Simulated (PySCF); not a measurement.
**Two runs on C3H10O2Si**

System: C3H10O2Si, SMILES CO[SiH](C)OC.
Method of run A: TDDFT PBE0/6-31G*, vertical, gas phase, core orbitals frozen in the response (PySCF 2.14.0).

The geometry comes from this level: PBE0-D3(BJ)/def2-SVP. Text and figures count atoms from 1; the logs count them from 0 in places.

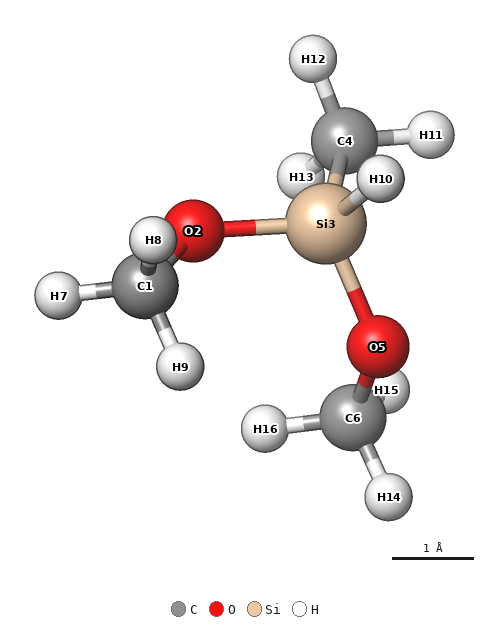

Fig. 1: The structure as given in the input (ball-and-stick view, seen at a tilt; atoms are numbered from 1 in the order of the input). Bond lengths as drawn: C–H 1.10 to 1.11 Å, C–O 1.40 Å, C–Si 1.86 Å, H–Si 1.49 Å and O–Si 1.66 to 1.67 Å.

### Input, run A
```
{"job": {"kind": "uv", "xc": "PBE0", "basis": "6-31G*"}, "charge": 0, "multiplicity": 1}
C     -2.066534    -0.958510    -0.795297
O     -1.238181     0.163245    -0.660027
Si    -0.293175     0.461896     0.676752
C      0.564398     2.075606     0.340073
O      0.778108    -0.789709     0.917733
C      1.794760    -1.131050     0.017005
H     -2.378380    -1.048033    -1.847580
H     -2.978934    -0.869137    -0.177745
H     -1.553346    -1.894485    -0.509737
H     -1.116861     0.468193     1.916976
H      1.255098     2.332989     1.157363
H     -0.171179     2.888027     0.238828
H      1.137853     2.024118    -0.598300
H      2.254301    -2.077862     0.340200
H      2.591106    -0.364878    -0.017452
H      1.413539    -1.270860    -1.010943
```

The first line tells a small driver script what to run in PySCF; the rest is the geometry in Å.

Hardware: 1 CPU thread, shared host.

### Output (run A)
```
coarse grid: 13256 points
cycle   1  E = -559.8062157095  dE =  4.835e-01  |g| = 8.586e-01  |ddm| = 3.383e+00
cycle   2  E = -559.6381916588  dE =  1.680e-01  |g| = 1.269e+00  |ddm| = 1.816e+00
cycle   3  E = -559.9506207768  dE = -3.124e-01  |g| = 9.147e-02  |ddm| = 1.169e+00
cycle   4  E = -559.9521732192  dE = -1.552e-03  |g| = 3.736e-02  |ddm| = 9.531e-02
cycle   5  E = -559.9525302486  dE = -3.570e-04  |g| = 4.610e-03  |ddm| = 3.394e-02
cycle   6  E = -559.9525352937  dE = -5.045e-06  |g| = 8.477e-04  |ddm| = 4.506e-03
final grid: 121688 points
cycle   7  E = -559.8905434216  dE = -1.088e-05  |g| = 9.935e-03  |ddm| = 1.569e-02
cycle   8  E = -559.8905277661  dE =  1.566e-05  |g| = 1.348e-02  |ddm| = 1.604e-02
cycle   9  E = -559.8905645854  dE = -3.682e-05  |g| = 1.171e-03  |ddm| = 9.527e-03
cycle  10  E = -559.8905648878  dE = -3.024e-07  |g| = 6.180e-05  |ddm| = 1.024e-03
cycle  11  E = -559.8905648886  dE = -7.825e-10  |g| = 2.818e-05  |ddm| = 8.917e-05
converged SCF energy = -559.8905648886

Static polarisability (au): isotropic 57.570, principal 51.267 59.183 62.260

Singlet excitations
state   eV       nm        f      main configurations
  1   8.3293    148.9   0.00316   H->L 0.37, H->L+1 0.31, H-1->L 0.26
  2   8.4080    147.5   0.02015   H->L+1 0.41, H->L 0.27, H-1->L+1 0.24
  3   8.5925    144.3   0.01250   H-1->L+1 0.46, H->L 0.21, H-1->L 0.12
  4   8.6470    143.4   0.00623   H-2->L 0.60, H-1->L 0.24
  5   8.6827    142.8   0.00799   H-2->L+1 0.72, H-2->L 0.14
  6   8.7842    141.1   0.04587   H-1->L 0.27, H-1->L+1 0.17, H-2->L+1 0.16
  7   8.9448    138.6   0.00285   H->L+2 0.82
  8   9.1593    135.4   0.01703   H-1->L+2 0.66, H-2->L+2 0.25
  9   9.2975    133.4   0.07071   H-2->L+2 0.68, H-1->L+2 0.19
 10   9.6799    128.1   0.01609   H-3->L 0.62, H-3->L+1 0.29

Triplet excitations (Tamm-Dancoff, eV): 7.8920 7.9278 8.1862 8.2824
```

For run B the input was changed thus:
```diff
-"basis": "6-31G*"
+"basis": "def2-SVP"
```

What does this change do to the results?

The total energy of run B is 167.5 kcal/mol higher, which measures the change of settings and not a stability. The HOMO goes from −7.78 to −7.89 eV. The LUMO goes from 2.09 to 1.71 eV. The lowest excitation goes from 8.33 to 8.25 eV. The strongest computed line goes from 9.30 to 9.43 eV (the strongest in each run, whichever transition that is). The SCF takes 12 iterations against 11. The basis functions go from 108 to 138.

### Output (run B)
```
coarse grid: 13256 points
cycle   1  E = -559.4002034480  dE =  4.466e-01  |g| = 8.433e-01  |ddm| = 3.775e+00
cycle   2  E = -559.2379738711  dE =  1.622e-01  |g| = 1.248e+00  |ddm| = 1.968e+00
cycle   3  E = -559.5379476511  dE = -3.000e-01  |g| = 8.696e-02  |ddm| = 1.276e+00
cycle   4  E = -559.5392838549  dE = -1.336e-03  |g| = 3.803e-02  |ddm| = 9.875e-02
cycle   5  E = -559.5396539680  dE = -3.701e-04  |g| = 5.059e-03  |ddm| = 3.705e-02
cycle   6  E = -559.5396595652  dE = -5.597e-06  |g| = 1.405e-03  |ddm| = 5.246e-03
final grid: 121688 points
cycle   7  E = -559.6235803607  dE = -1.579e-05  |g| = 1.068e-02  |ddm| = 2.143e-02
cycle   8  E = -559.6235595471  dE =  2.081e-05  |g| = 1.499e-02  |ddm| = 1.864e-02
cycle   9  E = -559.6236035529  dE = -4.401e-05  |g| = 1.161e-03  |ddm| = 1.151e-02
cycle  10  E = -559.6236038609  dE = -3.080e-07  |g| = 9.240e-05  |ddm| = 1.174e-03
cycle  11  E = -559.6236038620  dE = -1.121e-09  |g| = 6.684e-05  |ddm| = 1.445e-04
cycle  12  E = -559.6236038628  dE = -8.423e-10  |g| = 1.688e-05  |ddm| = 6.590e-05
converged SCF energy = -559.6236038628

Static polarisability (au): isotropic 59.549, principal 53.096 61.159 64.391

Singlet excitations
state   eV       nm        f      main configurations
  1   8.2509    150.3   0.00238   H->L 0.77, H->L+1 0.09
  2   8.3873    147.8   0.00205   H-1->L 0.58, H->L+1 0.16, H-1->L+1 0.15
  3   8.5635    144.8   0.00300   H-2->L 0.76, H-2->L+1 0.13
  4   8.6555    143.2   0.01293   H->L+1 0.61, H->L 0.13
  5   8.6747    142.9   0.02464   H->L+2 0.75, H-2->L+1 0.09
  6   8.7643    141.5   0.01116   H-2->L+1 0.36, H-1->L+1 0.30, H-2->L+2 0.16
  7   8.8467    140.1   0.00310   H-1->L+2 0.64, H-1->L+1 0.17, H-1->L 0.11
  8   8.8630    139.9   0.01838   H-2->L+2 0.67, H-1->L+1 0.11
  9   8.9801    138.1   0.08112   H-2->L+1 0.34, H-1->L+1 0.12, H-2->L 0.12
 10   9.4289    131.5   0.08579   H->L+3 0.74, H-1->L+3 0.14

Triplet excitations (Tamm-Dancoff, eV): 7.9089 7.9989 8.2131 8.3147
```

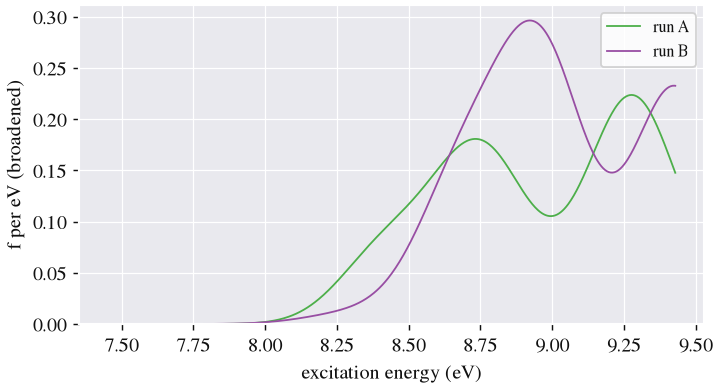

Fig. 2: Absorption of the two runs from their computed states, each broadened by a Gaussian of 0.35 eV full width; the range ends where the shorter list of states ends.

### The two runs side by side

```tsv
quantity	run A	run B
outcome	converged	converged
total energy (hartree)	−559.890565	−559.623604
HOMO (eV)	−7.78	−7.89
LUMO (eV)	2.09	1.71
dipole moment (D)	0.87	0.89
lowest excitation (eV)	8.33	8.25
SCF iterations	11	12
strongest computed line (eV)	9.30	9.43
basis functions	108	138
wall time (shared host)	11 s	16 s
```
